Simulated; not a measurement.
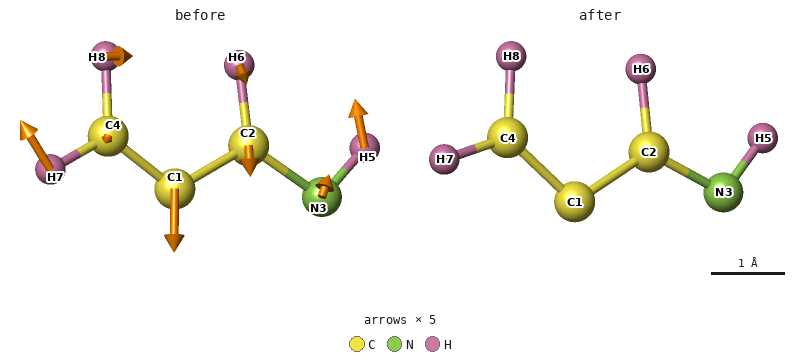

The structure of C$_{3}$H$_{4}$N (charge −1) before (left) and after (right) a relaxation, at one scale. The orange arrows give the displacements, magnified 5 times.

A ball-and-stick model, seen at a tilt.



Level of theory: RKS PBE-D4/def2-SVPD. Settings: force threshold 0.03 eV/Å; at most 250 steps.

### Summarise the run.

Over 4 geometry steps the energy falls by 11.9 kcal/mol. Largest force component: 4.1 eV/Å at the start, 0.026 eV/Å at the end. C1 moves most after the best rigid fit: 0.18 Å. Largest moves by element: C 0.18 Å, H 0.16 Å, N 0.07 Å. Some distances before and after: C1–C4 1.270 → 1.362 Å, C1–C2 1.400 → 1.455 Å, C2–N3 1.352 → 1.306 Å, C2–H6 1.116 → 1.148 Å. Among the angles between lasting bonds that change: C2–C1–C4 119.6° → 111.1°, N3–C2–H6 125.1° → 117.6°, C1–C2–H6 111.9° → 116.1°. The run took 11 s on 2 threads of Arm Neoverse V1, with other jobs on the host.
